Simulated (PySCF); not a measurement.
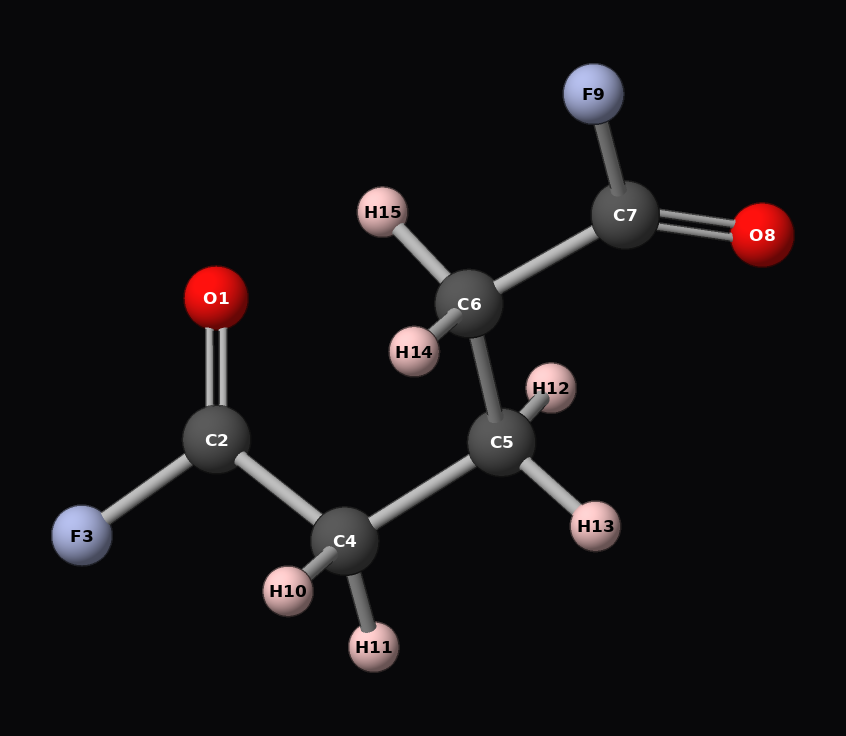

The questions are on isotropic NMR shieldings of the H atoms. The geometry was computed by an optimisation with GFN2-xTB. No frequency run is at hand to confirm it as a minimum. Method: GIAO PBE0/pcSseg-1 NMR shielding, non-relativistic, gas phase (PySCF 2.14.0).

Give the isotropic NMR shieldings of the H atoms atom by atom.

| atom | σ (ppm) |
| --- | --- |
| H10 | 29.35 |
| H11 | 28.85 |
| H12 | 29.67 |
| H13 | 29.98 |
| H14 | 29.56 |
| H15 | 28.17 |

Timing: the PBE0/pcSseg-1 NMR shielding run behind this (15 atoms in its input) took 75 s of wall time on one thread (processor not recorded).
